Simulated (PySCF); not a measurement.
# C2H7BGaN: core binding energies at several levels of theory, part 2 of 3

PySCF 2.14.0. Atoms count from 0. The steps go on from the part before.

### 6 Core-electron binding energies: PBE, X2C

What the job is given:

```
{"job": {"kind": "xps", "xc": "PBE"}, "charge": 0, "multiplicity": 1}
B      3.126877     0.382914     0.829956
C      1.812184    -0.059673     0.263950
C      0.726877    -0.421106    -0.203099
Ga    -1.004175    -0.969954    -0.924731
N     -2.134638     0.488463     0.145347
H      4.156882    -0.138134     0.470402
H      3.171393     1.269128     1.652874
H     -1.290013    -0.530731    -2.406484
H     -1.592923    -2.293766    -0.314578
H     -1.989979     0.365357     1.147956
H     -3.137940     0.451599    -0.035680
H     -1.805022     1.424103    -0.093987
```

Level: delta-SCF UKS PBE, pcX-2 on the ionised atom, pcseg-1 elsewhere, spin-free X2C.

The log of the run:

```text
ground state, core basis on atom 0 (B), 149 functions
  cycle   1  E = -2099.21598884  |g| = 4.73e-01
  cycle   2  E = -2099.12603956  |g| = 7.22e-01
  cycle   3  E = -2099.27830726  |g| = 1.20e-01
  cycle   4  E = -2099.28308628  |g| = 3.15e-02
  cycle   5  E = -2099.28326316  |g| = 1.77e-02
  cycle   6  E = -2099.28330463  |g| = 1.10e-02
  cycle   7  E = -2099.28333971  |g| = 3.50e-03
  cycle   8  E = -2099.28334212  |g| = 3.49e-04
  E(ground) = -2099.28739838 Eh
hole in B 1s of atom 0
  cycle   1  E = -2091.69869398  |g| = 1.17e+00
  cycle   2  E = -2089.23105719  |g| = 2.10e+00
  cycle   3  E = -2091.61428115  |g| = 8.40e-01
  cycle   4  E = -2091.91254138  |g| = 5.95e-01
  cycle   5  E = -2091.44646998  |g| = 6.98e-01
  cycle   6  E = -2092.12474331  |g| = 1.05e-01
  cycle   7  E = -2092.13807494  |g| = 3.72e-02
  cycle   8  E = -2092.13896426  |g| = 3.19e-02
  cycle   9  E = -2092.13964854  |g| = 1.48e-02
  cycle  10  E = -2092.13979164  |g| = 1.39e-02
  cycle  11  E = -2092.14002855  |g| = 3.89e-03
  cycle  12  E = -2092.14003578  |g| = 2.40e-03
  cycle  13  E = -2092.14004080  |g| = 9.80e-04
  cycle  14  E = -2092.14004179  |g| = 2.16e-04
  E(ion) = -2092.14407659 Eh   <S^2> = 0.9847   hole on atom = 1.000   binding energy = 194.380 eV
ground state, core basis on atom 1 (C), 149 functions
  cycle   1  E = -2099.29304648  |g| = 7.43e-02
  cycle   2  E = -2099.29230586  |g| = 5.63e-02
  cycle   3  E = -2099.29065203  |g| = 9.58e-02
  cycle   4  E = -2099.29306878  |g| = 1.73e-02
  cycle   5  E = -2099.29316726  |g| = 1.34e-03
  cycle   6  E = -2099.29316822  |g| = 2.94e-04
  E(ground) = -2099.29725422 Eh
hole in C 1s of atom 1
  cycle   1  E = -2088.11101378  |g| = 1.52e+00
  cycle   2  E = -2084.40228769  |g| = 2.74e+00
  cycle   3  E = -2088.37185093  |g| = 6.64e-01
  cycle   4  E = -2088.34979927  |g| = 8.28e-01
  cycle   5  E = -2088.63307471  |g| = 3.20e-01
  cycle   6  E = -2088.68774837  |g| = 7.75e-02
  cycle   7  E = -2088.69014672  |g| = 3.35e-02
  cycle   8  E = -2088.69068863  |g| = 6.88e-03
  cycle   9  E = -2088.69072186  |g| = 1.35e-03
  cycle  10  E = -2088.69072480  |g| = 7.58e-04
  cycle  11  E = -2088.69072509  |g| = 2.68e-04
  E(ion) = -2088.69480138 Eh   <S^2> = 0.7766   hole on atom = 1.000   binding energy = 288.507 eV
ground state, core basis on atom 2 (C), 149 functions
  cycle   1  E = -2099.29323296  |g| = 7.76e-02
  cycle   2  E = -2099.29036317  |g| = 1.06e-01
  cycle   3  E = -2099.29122888  |g| = 8.95e-02
  cycle   4  E = -2099.29346296  |g| = 3.66e-03
  cycle   5  E = -2099.29347100  |g| = 6.06e-04
  cycle   6  E = -2099.29347126  |g| = 4.69e-04
  E(ground) = -2099.29741664 Eh
hole in C 1s of atom 2
  cycle   1  E = -2088.09607831  |g| = 1.53e+00
  cycle   2  E = -2085.20727197  |g| = 2.59e+00
  cycle   3  E = -2088.47026102  |g| = 5.36e-01
  cycle   4  E = -2088.09287867  |g| = 9.23e-01
  cycle   5  E = -2088.66315887  |g| = 1.69e-01
  cycle   6  E = -2088.67892916  |g| = 1.06e-01
  cycle   7  E = -2088.68613998  |g| = 1.27e-02
  cycle   8  E = -2088.68628641  |g| = 7.58e-03
  cycle   9  E = -2088.68631892  |g| = 2.47e-03
  cycle  10  E = -2088.68632633  |g| = 1.22e-03
  cycle  11  E = -2088.68632713  |g| = 5.60e-04
  cycle  12  E = -2088.68632878  |g| = 1.36e-04
  E(ion) = -2088.69032712 Eh   <S^2> = 0.7888   hole on atom = 1.000   binding energy = 288.634 eV
ground state, core basis on atom 4 (N), 149 functions
  cycle   1  E = -2099.30035040  |g| = 9.28e-02
  cycle   2  E = -2099.29932153  |g| = 6.81e-02
  cycle   3  E = -2099.29717637  |g| = 1.09e-01
  cycle   4  E = -2099.30027918  |g| = 3.12e-02
  cycle   5  E = -2099.30052171  |g| = 1.47e-03
  cycle   6  E = -2099.30052295  |g| = 3.01e-04
  E(ground) = -2099.30462730 Eh
hole in N 1s of atom 4
  cycle   1  E = -2083.67560364  |g| = 1.87e+00
  cycle   2  E = -2073.25215480  |g| = 3.62e+00
  cycle   3  E = -2081.52426005  |g| = 1.66e+00
  cycle   4  E = -2083.80790911  |g| = 8.35e-01
  cycle   5  E = -2084.12035265  |g| = 6.53e-01
  cycle   6  E = -2084.24418708  |g| = 4.60e-01
  cycle   7  E = -2084.34421527  |g| = 1.38e-01
  cycle   8  E = -2084.35732096  |g| = 3.24e-02
  cycle   9  E = -2084.35802047  |g| = 7.67e-03
  cycle  10  E = -2084.35805740  |g| = 1.36e-03
  cycle  11  E = -2084.35805827  |g| = 3.91e-04
  E(ion) = -2084.36216712 Eh   <S^2> = 0.7590   hole on atom = 1.000   binding energy = 406.605 eV
```

Wall time 18 s (1 thread of Arm Neoverse V1, shared host); peak memory 0.49 GiB.

Binding energies by hole, beside the orbital energy of the ground state; the difference holds orbital relaxation and, for a density functional, its self-interaction error:

```csv
hole,stands for,environment,ΔSCF (eV),−ε (eV),⟨S²⟩
B1s on B0,B0,"boron bonded to C, 2 H",194.38 (doubtful),177.0,0.985
C1s on C1,C1,alkyne carbon,288.51,268.4,0.777
C1s on C2,C2,alkyne carbon,288.63,268.8,0.789
N1s on N4,N4,donor nitrogen of a Lewis adduct,406.61,382.7,0.759
```

Doubtful: the ion did not converge, its hole moved, or its ⟨S²⟩ is well above 0.75.

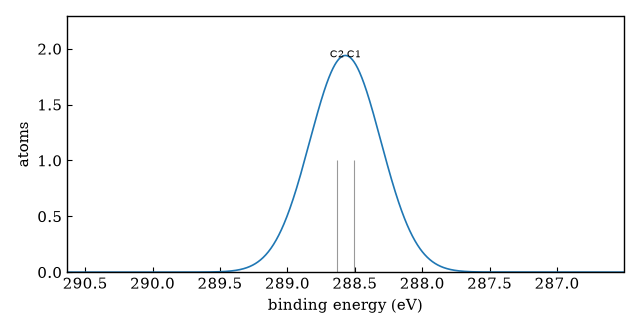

The C1s photoelectron lines, weighted by the number of atoms. Lines are broadened to a width of 0.60 eV (Gaussian).

### 7 Core holes by ΔSCF: HF, X2C

The job, as its differences from that of step 6:

```diff
@@ -1,2 +1,2 @@
-{"job": {"kind": "xps", "xc": "PBE"}, "charge": 0, "multiplicity": 1}
+{"job": {"kind": "xps", "xc": "HF"}, "charge": 0, "multiplicity": 1}
 B      3.126877     0.382914     0.829956
```

With the program's defaults for keys left out, this is: delta-SCF UKS HF, pcX-2 on the ionised atom, pcseg-1 elsewhere, spin-free X2C.

The log of the run:

```text
ground state, core basis on atom 0 (B), 149 functions
  cycle   1  E = -2097.00343808  |g| = 3.80e-01
  cycle   2  E = -2097.06432495  |g| = 1.21e-01
  cycle   3  E = -2097.06947964  |g| = 5.25e-02
  cycle   4  E = -2097.07033395  |g| = 8.79e-03
  cycle   5  E = -2097.07039188  |g| = 3.97e-03
  cycle   6  E = -2097.07041268  |g| = 2.20e-03
  cycle   7  E = -2097.07042137  |g| = 1.16e-03
  cycle   8  E = -2097.07042392  |g| = 5.39e-04
  cycle   9  E = -2097.07042419  |g| = 1.55e-04
  E(ground) = -2097.07042419 Eh
hole in B 1s of atom 0
  cycle   1  E = -2089.46167259  |g| = 1.14e+00
  cycle   2  E = -2089.61556704  |g| = 6.87e-01
  cycle   3  E = -2089.83981552  |g| = 2.24e-01
  cycle   4  E = -2089.86937058  |g| = 5.62e-02
  cycle   5  E = -2089.87218715  |g| = 2.35e-02
  cycle   6  E = -2089.87382305  |g| = 1.97e-02
  cycle   7  E = -2089.87531857  |g| = 2.00e-02
  cycle   8  E = -2089.87525728  |g| = 1.99e-02
  cycle   9  E = -2089.86989833  |g| = 1.86e-02
  cycle  10  E = -2089.86896960  |g| = 1.57e-02
  cycle  11  E = -2089.86899900  |g| = 7.66e-03
  cycle  12  E = -2089.86917005  |g| = 4.55e-03
  cycle  13  E = -2089.86915213  |g| = 4.46e-03
  cycle  14  E = -2089.86916842  |g| = 2.91e-03
  cycle  15  E = -2089.86919294  |g| = 2.41e-03
  cycle  16  E = -2089.86921080  |g| = 2.26e-03
  cycle  17  E = -2089.86924166  |g| = 2.61e-03
  cycle  18  E = -2089.86926830  |g| = 5.88e-04
  cycle  19  E = -2089.86927038  |g| = 2.45e-04
  E(ion) = -2089.86927038 Eh   <S^2> = 0.8613   hole on atom = 1.000   binding energy = 195.953 eV
ground state, core basis on atom 1 (C), 149 functions
  cycle   1  E = -2097.08194074  |g| = 2.87e-02
  cycle   2  E = -2097.08203289  |g| = 4.12e-03
  cycle   3  E = -2097.08203777  |g| = 2.55e-03
  cycle   4  E = -2097.08203932  |g| = 5.43e-04
  cycle   5  E = -2097.08203946  |g| = 2.49e-04
  E(ground) = -2097.08203946 Eh
hole in C 1s of atom 1
  cycle   1  E = -2085.88249763  |g| = 1.49e+00
  cycle   2  E = -2086.12640017  |g| = 9.64e-01
  cycle   3  E = -2086.43537843  |g| = 2.12e-01
  cycle   4  E = -2086.45489964  |g| = 5.62e-02
  cycle   5  E = -2086.45724375  |g| = 2.50e-02
  cycle   6  E = -2086.45918110  |g| = 2.21e-02
  cycle   7  E = -2086.46234584  |g| = 1.91e-02
  cycle   8  E = -2086.46690184  |g| = 1.25e-02
  cycle   9  E = -2086.46695981  |g| = 3.10e-03
  cycle  10  E = -2086.46700561  |g| = 7.54e-04
  cycle  11  E = -2086.46700661  |g| = 4.54e-04
  E(ion) = -2086.46700661 Eh   <S^2> = 1.1487   hole on atom = 1.000   binding energy = 288.850 eV
ground state, core basis on atom 2 (C), 149 functions
  cycle   1  E = -2097.08346429  |g| = 2.80e-02
  cycle   2  E = -2097.08354155  |g| = 9.30e-03
  cycle   3  E = -2097.08355610  |g| = 5.94e-03
  cycle   4  E = -2097.08356468  |g| = 3.01e-04
  E(ground) = -2097.08356468 Eh
hole in C 1s of atom 2
  cycle   1  E = -2085.86789241  |g| = 1.49e+00
  cycle   2  E = -2086.03225874  |g| = 1.07e+00
  cycle   3  E = -2086.42389717  |g| = 2.40e-01
  cycle   4  E = -2086.44938152  |g| = 5.68e-02
  cycle   5  E = -2086.45204202  |g| = 2.81e-02
  cycle   6  E = -2086.45455980  |g| = 2.68e-02
  cycle   7  E = -2086.45733127  |g| = 2.63e-02
  cycle   8  E = -2086.46456196  |g| = 2.15e-02
  cycle   9  E = -2086.46363700  |g| = 4.05e-02
  cycle  10  E = -2086.46861678  |g| = 6.48e-03
  cycle  11  E = -2086.46888248  |g| = 1.90e-03
  cycle  12  E = -2086.46887773  |g| = 1.87e-03
  cycle  13  E = -2086.46889054  |g| = 9.21e-04
  cycle  14  E = -2086.46889279  |g| = 5.03e-04
  cycle  15  E = -2086.46889402  |g| = 1.22e-04
  E(ion) = -2086.46889402 Eh   <S^2> = 1.3492   hole on atom = 1.000   binding energy = 288.840 eV
ground state, core basis on atom 4 (N), 149 functions
  cycle   1  E = -2097.08888726  |g| = 3.09e-02
  cycle   2  E = -2097.08898540  |g| = 8.45e-03
  cycle   3  E = -2097.08899833  |g| = 4.93e-03
  cycle   4  E = -2097.08900447  |g| = 7.85e-04
  cycle   5  E = -2097.08900466  |g| = 2.44e-04
  E(ground) = -2097.08900466 Eh
hole in N 1s of atom 4
  cycle   1  E = -2081.44325647  |g| = 1.83e+00
  cycle   2  E = -2081.87673734  |g| = 9.59e-01
  cycle   3  E = -2082.11489769  |g| = 1.03e-01
  cycle   4  E = -2082.11861373  |g| = 2.55e-02
  cycle   5  E = -2082.11907091  |g| = 1.67e-02
  cycle   6  E = -2082.11938527  |g| = 7.42e-03
  cycle   7  E = -2082.11948078  |g| = 2.31e-03
  cycle   8  E = -2082.11948875  |g| = 7.99e-04
  cycle   9  E = -2082.11948961  |g| = 2.54e-04
  E(ion) = -2082.11948961 Eh   <S^2> = 0.7760   hole on atom = 1.000   binding energy = 407.341 eV
```

Wall time 28 s (1 thread of Arm Neoverse V1, shared host); peak memory 0.49 GiB.

The holes in one table. −ε is the ground-state orbital energy:

```
     hole  stands for                       environment          ΔSCF (eV)  −ε (eV)   ⟨S²⟩
B1s on B0          B0            boron bonded to C, 2 H  195.95 (doubtful)    207.0  0.861
C1s on C1          C1                     alkyne carbon  288.85 (doubtful)    304.8  1.149
C1s on C2          C2                     alkyne carbon  288.84 (doubtful)    305.2  1.349
N1s on N4          N4  donor nitrogen of a Lewis adduct             407.34    425.7  0.776
```

Doubtful: the ion did not converge, its hole moved, or its ⟨S²⟩ is well above 0.75.

### 8 Core-electron binding energies: SCAN, X2C

The job, as its differences from that of step 7:

```diff
@@ -1,2 +1,2 @@
-{"job": {"kind": "xps", "xc": "HF"}, "charge": 0, "multiplicity": 1}
+{"job": {"kind": "xps", "basis": "pcX-1"}, "charge": 0, "multiplicity": 1}
 B      3.126877     0.382914     0.829956
```

With the program's defaults for keys left out, this is: delta-SCF UKS SCAN, pcX-1 on the ionised atom, pcseg-1 elsewhere, spin-free X2C.

The log of the run:

```text
ground state, core basis on atom 0 (B), 128 functions
  cycle   1  E = -2099.55807272  |g| = 4.47e-01
  cycle   2  E = -2099.51428354  |g| = 5.81e-01
  cycle   3  E = -2099.61537582  |g| = 8.59e-02
  cycle   4  E = -2099.61771396  |g| = 3.46e-02
  cycle   5  E = -2099.61781817  |g| = 3.08e-02
  cycle   6  E = -2099.61808405  |g| = 6.40e-03
  cycle   7  E = -2099.61809291  |g| = 1.74e-03
  cycle   8  E = -2099.61809346  |g| = 3.86e-04
  E(ground) = -2099.88223529 Eh
hole in B 1s of atom 0
  cycle   1  E = -2092.01463465  |g| = 1.15e+00
  cycle   2  E = -2089.90579744  |g| = 1.90e+00
  cycle   3  E = -2091.96464347  |g| = 7.80e-01
  cycle   4  E = -2092.28564221  |g| = 4.90e-01
  cycle   5  E = -2091.98277983  |g| = 6.07e-01
  cycle   6  E = -2092.43641893  |g| = 6.43e-02
  cycle   7  E = -2092.44135343  |g| = 4.52e-02
  cycle   8  E = -2092.44310075  |g| = 4.43e-02
  cycle   9  E = -2092.44440395  |g| = 2.98e-02
  cycle  10  E = -2092.44592633  |g| = 2.05e-02
  cycle  11  E = -2092.44637542  |g| = 6.70e-03
  cycle  12  E = -2092.44642569  |g| = 3.53e-03
  cycle  13  E = -2092.44643683  |g| = 1.93e-03
  cycle  14  E = -2092.44644043  |g| = 9.45e-04
  cycle  15  E = -2092.44644206  |g| = 7.50e-04
  cycle  16  E = -2092.44644185  |g| = 2.35e-04
  E(ion) = -2092.71102842 Eh   <S^2> = 1.1573   hole on atom = 1.000   binding energy = 195.138 eV
ground state, core basis on atom 1 (C), 128 functions
  cycle   1  E = -2099.62101451  |g| = 3.56e-02
  cycle   2  E = -2099.61972795  |g| = 7.72e-02
  cycle   3  E = -2099.62118234  |g| = 1.85e-02
  cycle   4  E = -2099.62127979  |g| = 5.84e-03
  cycle   5  E = -2099.62129080  |g| = 9.69e-04
  cycle   6  E = -2099.62129268  |g| = 1.55e-04
  E(ground) = -2099.88525781 Eh
hole in C 1s of atom 1
  cycle   1  E = -2088.40810924  |g| = 1.50e+00
  cycle   2  E = -2086.04084706  |g| = 2.31e+00
  cycle   3  E = -2088.79612162  |g| = 5.12e-01
  cycle   4  E = -2088.91050907  |g| = 3.67e-01
  cycle   5  E = -2088.94649863  |g| = 2.90e-01
  cycle   6  E = -2088.98917276  |g| = 4.05e-02
  cycle   7  E = -2088.99002978  |g| = 1.85e-02
  cycle   8  E = -2088.99033472  |g| = 7.86e-03
  cycle   9  E = -2088.99048573  |g| = 5.29e-03
  cycle  10  E = -2088.99060926  |g| = 1.90e-03
  cycle  11  E = -2088.99061911  |g| = 9.84e-04
  cycle  12  E = -2088.99062285  |g| = 3.60e-04
  E(ion) = -2089.25320625 Eh   <S^2> = 0.8327   hole on atom = 1.000   binding energy = 289.313 eV
ground state, core basis on atom 2 (C), 128 functions
  cycle   1  E = -2099.62035375  |g| = 6.45e-02
  cycle   2  E = -2099.61191611  |g| = 1.86e-01
  cycle   3  E = -2099.62126665  |g| = 1.50e-02
  cycle   4  E = -2099.62133977  |g| = 4.95e-03
  cycle   5  E = -2099.62135133  |g| = 1.58e-03
  cycle   6  E = -2099.62134823  |g| = 2.32e-04
  E(ground) = -2099.88432660 Eh
hole in C 1s of atom 2
  cycle   1  E = -2088.39089935  |g| = 1.51e+00
  cycle   2  E = -2086.41766524  |g| = 2.26e+00
  cycle   3  E = -2088.84356654  |g| = 4.54e-01
  cycle   4  E = -2088.86307369  |g| = 3.95e-01
  cycle   5  E = -2088.94180428  |g| = 2.74e-01
  cycle   6  E = -2088.98292707  |g| = 3.98e-02
  cycle   7  E = -2088.98414266  |g| = 1.44e-02
  cycle   8  E = -2088.98449619  |g| = 8.87e-03
  cycle   9  E = -2088.98477295  |g| = 6.04e-03
  cycle  10  E = -2088.98490692  |g| = 4.08e-03
  cycle  11  E = -2088.98493548  |g| = 1.84e-03
  cycle  12  E = -2088.98494204  |g| = 7.76e-04
  cycle  13  E = -2088.98494551  |g| = 3.45e-04
  E(ion) = -2089.24727703 Eh   <S^2> = 0.8811   hole on atom = 1.000   binding energy = 289.449 eV
ground state, core basis on atom 4 (N), 128 functions
  cycle   1  E = -2099.62071775  |g| = 5.09e-02
  cycle   2  E = -2099.61750974  |g| = 1.16e-01
  cycle   3  E = -2099.62108933  |g| = 2.69e-02
  cycle   4  E = -2099.62128936  |g| = 6.09e-03
  cycle   5  E = -2099.62129597  |g| = 1.07e-03
  cycle   6  E = -2099.62129759  |g| = 1.34e-04
  E(ground) = -2099.88235067 Eh
hole in N 1s of atom 4
  cycle   1  E = -2083.96173138  |g| = 1.85e+00
  cycle   2  E = -2075.60383534  |g| = 3.51e+00
  cycle   3  E = -2082.82517644  |g| = 1.18e+00
  cycle   4  E = -2082.39790280  |g| = 1.66e+00
  cycle   5  E = -2084.61182269  |g| = 1.91e-01
  cycle   6  E = -2084.63027071  |g| = 1.40e-01
  cycle   7  E = -2084.63965436  |g| = 7.02e-02
  cycle   8  E = -2084.64234889  |g| = 3.54e-02
  cycle   9  E = -2084.64306545  |g| = 6.15e-03
  cycle  10  E = -2084.64309351  |g| = 2.14e-03
  cycle  11  E = -2084.64309505  |g| = 4.67e-04
  E(ion) = -2084.90421670 Eh   <S^2> = 0.7642   hole on atom = 1.000   binding energy = 407.576 eV
```

Run time: 24 s. Hardware: 1 thread of Arm Neoverse V1, shared host; peak memory 0.49 GiB.

The holes in one table. −ε is the ground-state orbital energy:

```
     hole  stands for                       environment          ΔSCF (eV)  −ε (eV)   ⟨S²⟩
B1s on B0          B0            boron bonded to C, 2 H  195.14 (doubtful)    180.0  1.157
C1s on C1          C1                     alkyne carbon             289.31    272.7  0.833
C1s on C2          C2                     alkyne carbon  289.45 (doubtful)    273.2  0.881
N1s on N4          N4  donor nitrogen of a Lewis adduct             407.58    388.0  0.764
```

Doubtful: the ion did not converge, its hole moved, or its ⟨S²⟩ is well above 0.75. Rows just under that mark are hardly safer.

### 9 X-ray photoelectron lines: SCAN, X2C

The job, as its differences from that of step 8:

```diff
@@ -1,2 +1,2 @@
-{"job": {"kind": "xps", "basis": "pcX-1"}, "charge": 0, "multiplicity": 1}
+{"job": {"kind": "xps", "basis": "def2-TZVP"}, "charge": 0, "multiplicity": 1}
 B      3.126877     0.382914     0.829956
```

Method: delta-SCF UKS SCAN, def2-TZVP on the ionised atom, pcseg-1 elsewhere, spin-free X2C.

The log of the run:

```text
ground state, core basis on atom 0 (B), 135 functions
  cycle   1  E = -2099.56997764  |g| = 4.49e-01
  cycle   2  E = -2099.52543158  |g| = 5.84e-01
  cycle   3  E = -2099.62782762  |g| = 8.70e-02
  cycle   4  E = -2099.63040069  |g| = 2.31e-02
  cycle   5  E = -2099.63045027  |g| = 1.82e-02
  cycle   6  E = -2099.63053035  |g| = 9.54e-03
  cycle   7  E = -2099.63055295  |g| = 2.04e-03
  cycle   8  E = -2099.63055586  |g| = 4.64e-04
  E(ground) = -2099.89463810 Eh
hole in B 1s of atom 0
  cycle   1  E = -2092.02320395  |g| = 1.13e+00
  cycle   2  E = -2089.95116287  |g| = 1.77e+00
  cycle   3  E = -2091.86799537  |g| = 8.49e-01
  cycle   4  E = -2092.30456639  |g| = 4.53e-01
  cycle   5  E = -2092.08052078  |g| = 5.50e-01
  cycle   6  E = -2092.43313702  |g| = 7.09e-02
  cycle   7  E = -2092.43427954  |g| = 8.43e-02
  cycle   8  E = -2092.43984109  |g| = 4.05e-02
  cycle   9  E = -2092.44142041  |g| = 2.91e-02
  cycle  10  E = -2092.44291158  |g| = 2.37e-02
  cycle  11  E = -2092.44367482  |g| = 9.49e-03
  cycle  12  E = -2092.44377197  |g| = 5.25e-03
  cycle  13  E = -2092.44379630  |g| = 2.44e-03
  cycle  14  E = -2092.44380184  |g| = 1.59e-03
  cycle  15  E = -2092.44380738  |g| = 7.44e-04
  cycle  16  E = -2092.44380636  |g| = 4.39e-04
  E(ion) = -2092.70879990 Eh   <S^2> = 1.1478   hole on atom = 1.000   binding energy = 195.537 eV
ground state, core basis on atom 1 (C), 135 functions
  cycle   1  E = -2099.64040967  |g| = 2.46e-02
  cycle   2  E = -2099.63915017  |g| = 7.03e-02
  cycle   3  E = -2099.64056741  |g| = 4.30e-03
  cycle   4  E = -2099.64057274  |g| = 2.06e-03
  cycle   5  E = -2099.64057100  |g| = 5.53e-04
  cycle   6  E = -2099.64057161  |g| = 1.05e-04
  E(ground) = -2099.90517170 Eh
hole in C 1s of atom 1
  cycle   1  E = -2088.42690961  |g| = 1.47e+00
  cycle   2  E = -2086.03568995  |g| = 2.18e+00
  cycle   3  E = -2088.76016178  |g| = 5.64e-01
  cycle   4  E = -2088.94950966  |g| = 2.84e-01
  cycle   5  E = -2088.94855753  |g| = 2.98e-01
  cycle   6  E = -2088.99427384  |g| = 4.19e-02
  cycle   7  E = -2088.99526676  |g| = 1.76e-02
  cycle   8  E = -2088.99554384  |g| = 7.93e-03
  cycle   9  E = -2088.99567301  |g| = 5.02e-03
  cycle  10  E = -2088.99578572  |g| = 2.48e-03
  cycle  11  E = -2088.99581152  |g| = 1.27e-03
  cycle  12  E = -2088.99581399  |g| = 6.49e-04
  cycle  13  E = -2088.99581511  |g| = 3.85e-04
  E(ion) = -2089.25864277 Eh   <S^2> = 0.8261   hole on atom = 1.000   binding energy = 289.707 eV
ground state, core basis on atom 2 (C), 135 functions
  cycle   1  E = -2099.64179140  |g| = 3.51e-02
  cycle   2  E = -2099.63954318  |g| = 9.70e-02
  cycle   3  E = -2099.64205727  |g| = 1.15e-02
  cycle   4  E = -2099.64210509  |g| = 2.31e-03
  cycle   5  E = -2099.64210775  |g| = 9.49e-04
  cycle   6  E = -2099.64210471  |g| = 1.51e-04
  E(ground) = -2099.90562282 Eh
hole in C 1s of atom 2
  cycle   1  E = -2088.41065974  |g| = 1.47e+00
  cycle   2  E = -2086.46304612  |g| = 2.10e+00
  cycle   3  E = -2088.79630392  |g| = 5.36e-01
  cycle   4  E = -2088.95578419  |g| = 2.16e-01
  cycle   5  E = -2088.95102928  |g| = 2.69e-01
  cycle   6  E = -2088.98874438  |g| = 2.40e-02
  cycle   7  E = -2088.98935077  |g| = 1.22e-02
  cycle   8  E = -2088.98963724  |g| = 8.19e-03
  cycle   9  E = -2088.98984990  |g| = 6.16e-03
  cycle  10  E = -2088.98997464  |g| = 2.98e-03
  cycle  11  E = -2088.98999483  |g| = 1.60e-03
  cycle  12  E = -2088.99000337  |g| = 1.05e-03
  cycle  13  E = -2088.99000519  |g| = 5.17e-04
  cycle  14  E = -2088.99000695  |g| = 1.96e-04
  E(ion) = -2089.25252632 Eh   <S^2> = 0.8712   hole on atom = 1.000   binding energy = 289.886 eV
ground state, core basis on atom 4 (N), 135 functions
  cycle   1  E = -2099.64865332  |g| = 2.05e-02
  cycle   2  E = -2099.64802647  |g| = 4.97e-02
  cycle   3  E = -2099.64873368  |g| = 8.65e-03
  cycle   4  E = -2099.64875168  |g| = 3.70e-03
  cycle   5  E = -2099.64875506  |g| = 7.65e-04
  cycle   6  E = -2099.64875274  |g| = 7.61e-05
  E(ground) = -2099.91031541 Eh
hole in N 1s of atom 4
  cycle   1  E = -2083.98827111  |g| = 1.79e+00
  cycle   2  E = -2074.58078146  |g| = 3.32e+00
  cycle   3  E = -2082.48382714  |g| = 1.31e+00
  cycle   4  E = -2083.63634578  |g| = 1.10e+00
  cycle   5  E = -2084.58544164  |g| = 3.44e-01
  cycle   6  E = -2084.57006708  |g| = 3.93e-01
  cycle   7  E = -2084.63916551  |g| = 1.47e-01
  cycle   8  E = -2084.65398951  |g| = 1.51e-02
  cycle   9  E = -2084.65415887  |g| = 4.77e-03
  cycle  10  E = -2084.65417390  |g| = 1.78e-03
  cycle  11  E = -2084.65417906  |g| = 5.91e-04
  cycle  12  E = -2084.65417912  |g| = 2.75e-04
  E(ion) = -2084.91528154 Eh   <S^2> = 0.7637   hole on atom = 1.000   binding energy = 408.036 eV
```

Run time: 28 s. Hardware: 1 thread of Arm Neoverse V1, shared host; peak memory 0.49 GiB.

Binding energies by hole, beside the orbital energy of the ground state; the difference holds orbital relaxation and, for a density functional, its self-interaction error:

```
     hole  stands for                       environment          ΔSCF (eV)  −ε (eV)   ⟨S²⟩
B1s on B0          B0            boron bonded to C, 2 H  195.54 (doubtful)    180.1  1.148
C1s on C1          C1                     alkyne carbon             289.71    272.7  0.826
C1s on C2          C2                     alkyne carbon  289.89 (doubtful)    273.2  0.871
N1s on N4          N4  donor nitrogen of a Lewis adduct             408.04    388.0  0.764
```

Doubtful: the ion did not converge, its hole moved, or its ⟨S²⟩ is well above 0.75.

(Continued in part 3 of 3.)
